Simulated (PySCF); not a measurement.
**Br4Zr, SMILES `Br[Zr](Br)(Br)Br`: what the electrons do**

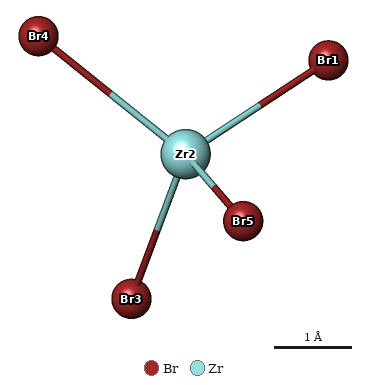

The molecule, with its atoms numbered as below. No frequency check shows the geometry to be a minimum.

Geometry (Å), atoms numbered from 1:

```
Br1     -1.4075   -1.4614   -1.4332
Zr2     -0.0021    0.0002   -0.0003
Br3      1.4086    1.4614   -1.4332
Br4      1.4645   -1.4058    1.4333
Br5     -1.4633    1.4056    1.4334
```

Part 1: Bonding charge

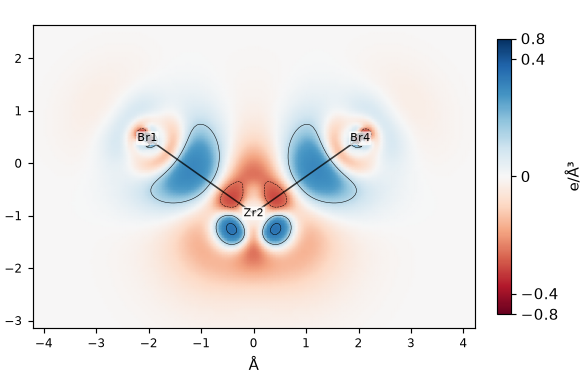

Deformation density (molecule less spherical, spin-averaged free atoms) in the plane of Br1, Zr2 and Br4; colour scale in e/Å³, logarithmic beyond ±0.1; blue: gain, red: loss.

Level of theory: PBE0/def2-TZVP (PySCF), at a geometry from GFN2-xTB. Core potentials replace the inner electrons of Zr; spin–orbit coupling isn't included. This is a single-reference result, which may miss multireference character in this system.

**How much density has each bond in this plane gained at its critical point, relative to the free atoms?**

Br1–Zr2: +0.11 e/Å³ at the bond critical point (bond length 2.48 Å, Mayer order 1.1). Zr2–Br4: +0.11 e/Å³ at the bond critical point (bond length 2.49 Å, Mayer order 1.1). In all, 1.1 electrons gather in the regions of gain relative to the promolecule. A small or negative value marks a very polar bond, one between electron-rich atoms, whose free-atom densities already overlap strongly, a long bond to a heavier atom, or a closed-shell contact such as a hydrogen bond.

**Where do the Hirshfeld charges lie?**

The highest Hirshfeld charge is on Zr2 (+0.49 e), the lowest on Br1, Br3, Br4 and Br5 (−0.12 e).

```json
{"atom": "Br1", "charge (e)": "−0.12"}
{"atom": "Zr2", "charge (e)": "+0.49"}
{"atom": "Br3", "charge (e)": "−0.12"}
{"atom": "Br4", "charge (e)": "−0.12"}
{"atom": "Br5", "charge (e)": "−0.12"}
```

Part 2: Bond critical points

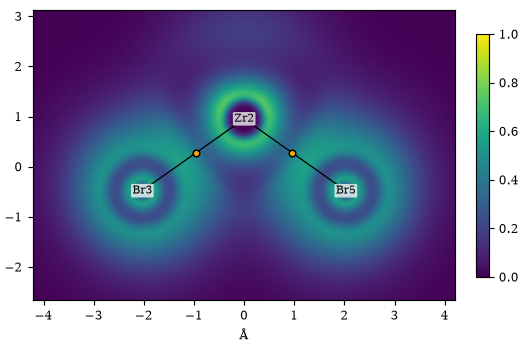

Localised orbital locator (LOL) in the plane of Zr2, Br3 and Br5, with bond paths and bond critical points (dots).

**Rank the bonds in the plane by LOL at their critical points.**

Zr2–Br5: about 0.41; Zr2–Br3: about 0.41. Values above 0.5 mark slow, localised electrons, as in shared pairs; low values at a critical point mark a polar or closed-shell contact whose critical point lies between the shells.

Part 3: Electrostatic potential

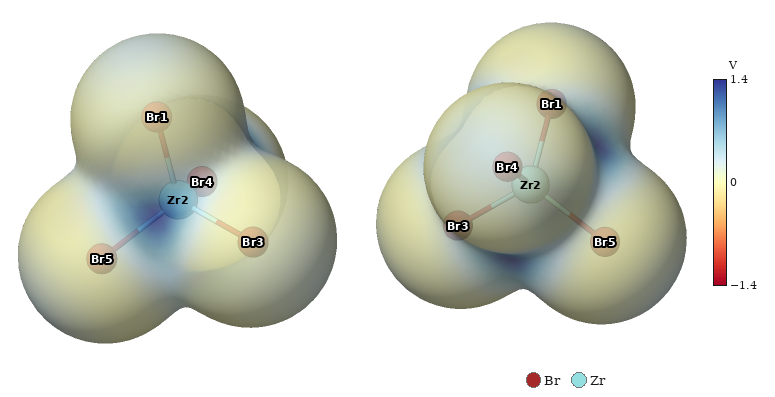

Electrostatic potential on the surface of electron density 0.001 a.u. (back view left, front view right).

**Where are the extremes of the potential on the surface?**

Highest: 1.39 V, 2.3 Å from Zr2. Further maxima include 0.26 V, 2.1 Å from Br5. Lowest: −0.03 V, 2.2 Å from Br3, and at like points elsewhere. The surface is sampled at points, so like sites can differ by a few per cent and only the strongest of them is named.

**Does Br5 carry a σ-hole?**

Yes: a local maximum of +0.26 V lies on the extension of the Zr2–Br5 bond.

**What volume does the surface enclose, and what is the dipole moment?**

About 189 Å³; the dipole moment is 0.0 D.

Part 4: In an electric field

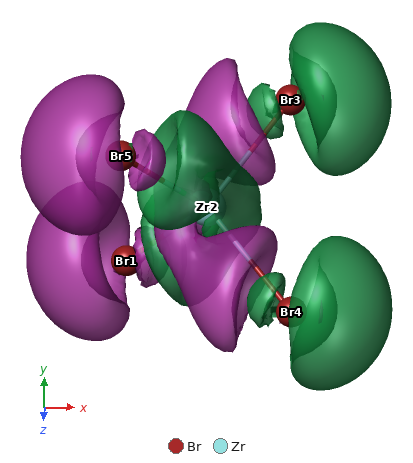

Change of the electron density in a uniform field of 0.21 V/Å, surfaces at ±0.0015 e/Å³ (green: gain, purple: loss).

Method: PBE0/def2-TZVP; geometry: GFN2-xTB; program: PySCF. Core potentials replace the inner electrons of Zr; spin–orbit coupling isn't included. This is a single-reference result, which may miss multireference character in this system. A basis without diffuse functions makes polarisabilities too small.

The field was applied in both directions; the picture shows the one opposite to the script's first.

**Along which Cartesian direction does the field point?**

Along −x: electrons gather on the +x side, against the field.

**What dipole is induced, and what polarisability does it imply?**

The induced dipole is 1.28 D (along the field); α along this axis, from the fields in both directions, is 126 bohr³ (18.6 Å³).

Of two timed runs behind this (inputs of 5 atoms), the shorter needed 73 s of wall time and the longer 3 min, on one thread of Arm Neoverse V1. The hosts were shared with other jobs, which can slow a run.
